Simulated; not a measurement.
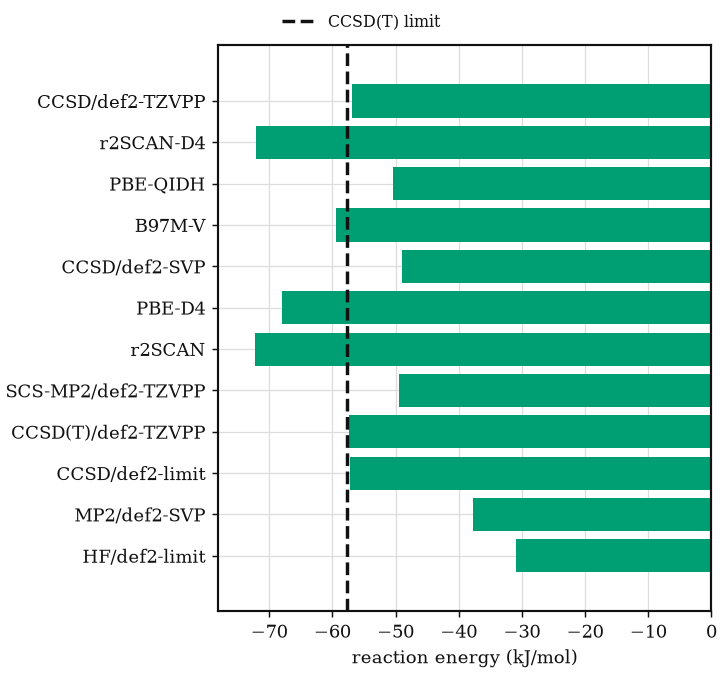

Electronic reaction energy of SiNH₅ (N[SiH3]) + H ([H]) [doublet] → SiNH₄ (N[SiH2]) [doublet] + H₂ ([H][H]) (SMILES in brackets) at several levels (functionals in def2-TZVPP unless a basis is named), isolated molecules at PBE0-D4 triple-zeta geometries, minima by their frequencies, no zero-point or thermal terms. The line is frozen-core CCSD(T) at the basis limit (MP2 extrapolated from triple and quadruple zeta, plus CCSD(T) less MP2 in a smaller set). PBE-QIDH holds a correlation term that converges slowly with the basis, so part of the distance to the limit is basis error. No dispersion term is added to PBE-QIDH and r2SCAN. The distance of CCSD/def2-TZVPP, CCSD/def2-SVP, SCS-MP2/def2-TZVPP, CCSD(T)/def2-TZVPP and MP2/def2-SVP to the limit includes basis error.

Q: What do zero-point energy and temperature add?

A: Zero-point change 1.5 kJ/mol; at 298.15 K and 1 bar the CCSD(T) limit plus thermal terms gives an enthalpy of reaction of −54.3 and a free energy of −59.0 kJ/mol (harmonic PBE0-D4 modes, ideal gas).

Q: Which level comes closest to the line (CCSD(T) limit), and which misses most?

A: Closest CCSD(T)/def2-TZVPP (−57.4 kJ/mol), against −57.7 kJ/mol; farthest HF/def2-limit (−31.0 kJ/mol).
